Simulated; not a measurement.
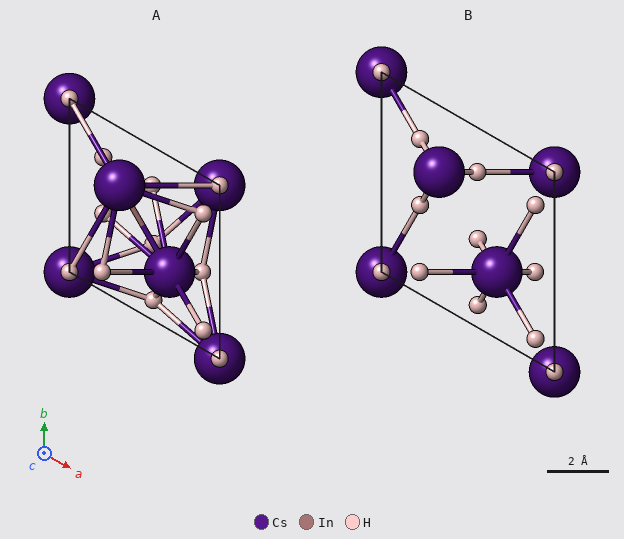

Two geometries of solid CsInH4 (a generated structure, set up in R3m) (coarse preliminary run), drawn at one scale. One is the start of a relaxation, the other its converged end. A ball-and-stick model of the conventional cell (3 times the calculation's cell), seen along the c axis. Lengths and directions refer to the drawn axes.

These are results of DFT PBE, scalar-relativistic, plane waves, PAW, not measurements. Settings: plane-wave cutoff 420 eV; k-point mesh 6 × 6 × 6; occupations gaussian; smearing width 0.1 eV; no spin polarisation; cell and atoms relaxed; force threshold 0.04 eV/Å; at most 70 steps.

Which of the two is the end point?

Answer. Structure B is the relaxed one. Over 6 accepted moves (7 points after the start) the energy falls by 1.407 eV per cell of the calculation. The largest force component goes from 2.6 to 0.0064 eV/Å. The pressure goes from 11.77 to 0.27 GPa. At 1 point the geometry stayed and the basis and grid were re-selected for the new cell (energy shift of 44.0 meV per cell of the calculation at most each time). The Cs atom moves most relative to the cell: 0.76 Å along +c. Largest moves by element: Cs 0.76 Å, H 0.24 Å, In 0.11 Å. Cell: a = b 5.742 → 6.618 Å (+15.3 %), c 10.775 → 11.041 Å (+2.5 %). Volume +36.1 %. Some distances before and after: Cs–In 3.214 → 4.163 Å, Cs–H 3.598 → 4.530 Å, Cs–H 3.128 → 3.930 Å, Cs–In 3.337 → 3.851 Å. Among the angles between lasting bonds that change: H–Cs–H 70.7° → 93.2°, Cs–H–In 174.2° → 162.4°, H–In–H 61.4° → 66.7°. The space group stays R3m (No. 160). The run took 49 s on 1 thread of Arm Neoverse V2, on a shared host, peak memory 0.4 GiB.
